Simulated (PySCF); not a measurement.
Molecule: C₃H₆F₂O₂, SMILES COCOC(F)F.

Vertical TDDFT excitations, B3LYP/def2-SVPD in PySCF, at a PBE0-D3(BJ)/def2-SVP geometry (no frequency check), gas phase.

What does its absorption spectrum look like?

The lowest singlet lies at 7.66 eV (162 nm, f = 0.009); the brightest of the first 10 is S3 at 8.42 eV (147 nm), f = 0.036, mainly HOMO → LUMO+2 (93 %). No singlet lies below 3.1 eV (beyond 400 nm), so at this level no vertical transition falls in the visible.


```csv
state,E (eV),λ (nm),f,main character
S1,7.66,162,0.009,HOMO → LUMO (98 %)
S2,8.33,149,0.029,HOMO → LUMO+1 (91 %)
S3,8.42,147,0.036,HOMO → LUMO+2 (93 %)
S4,8.50,146,0.026,HOMO−1 → LUMO (95 %)
S5,8.74,142,0.007,HOMO−2 → LUMO (89 %)
S6,8.82,141,0.017,HOMO → LUMO+3 (78 %)
S7,9.01,138,0.009,HOMO → LUMO+4 (85 %)
S8,9.13,136,0.003,HOMO−1 → LUMO+1 (78 %)
S9,9.16,135,0.009,HOMO−1 → LUMO+2 (82 %)
S10,9.30,133,0.009,HOMO → LUMO+5 (93 %)
```

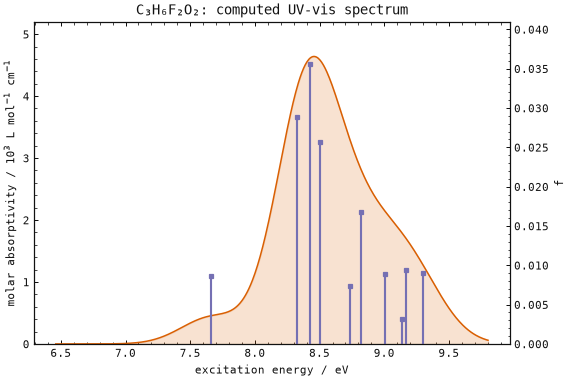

Only the first 10 singlet excitations are included; each is broadened by a Gaussian of 1/e half-width 0.33 eV. Sticks give oscillator strengths (right axis).

Note: states above the negative HOMO energy depend on the basis; one conformer of a flexible molecule; core orbitals are frozen in the response.

The TDDFT B3LYP/def2-SVPD run behind this (13 atoms in its input) needed 3 min of wall time on one thread of Arm Neoverse V2, with a peak memory of 0.85 GiB. The host was shared, so the time is rough.
